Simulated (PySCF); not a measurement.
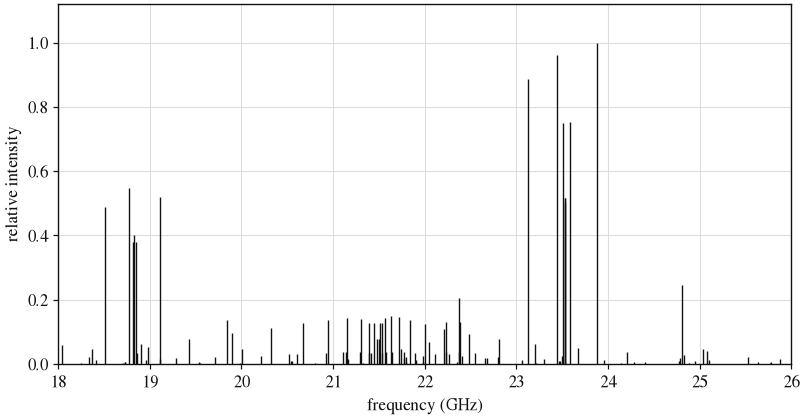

C₃H₇NO₂, SMILES CCC[N+](=O)[O-]. Simulated rotational absorption lines between 18 and 26 GHz at 10 K: rigid rotor with the equilibrium constants and dipole of one optimised conformer (PBE0-D3(BJ)/def2-SVP, PySCF), commonest isotopes; no centrifugal distortion, hyperfine structure, internal rotation or nuclear-spin weights; lines within 1 MHz of each other are summed.

Question: What are the rotational constants, and what kind of rotor is it?

Answer: Rotational constants A, B, C = 6.651, 2.427, 2.276 GHz; Ray's κ = −0.93, a near-prolate asymmetric top.

Question: Which dipole components drive the lines?

Answer:
|μa|, |μb|, |μc| = 2.87, 1.85, 0.99 D; a-type lines carry 62 % of the intensity in this range.

Note: coarse grid, loose stop and no frequency check, small forces are noise and the end may be a saddle.

Timing: the PBE0-D3(BJ)/def2-SVP geometry optimisation behind this (13 atoms in its input) needed 82 s (wall time) on one thread of Arm Neoverse V1, with a peak memory of 0.52 GiB. The host was shared with other jobs, which can slow a run.
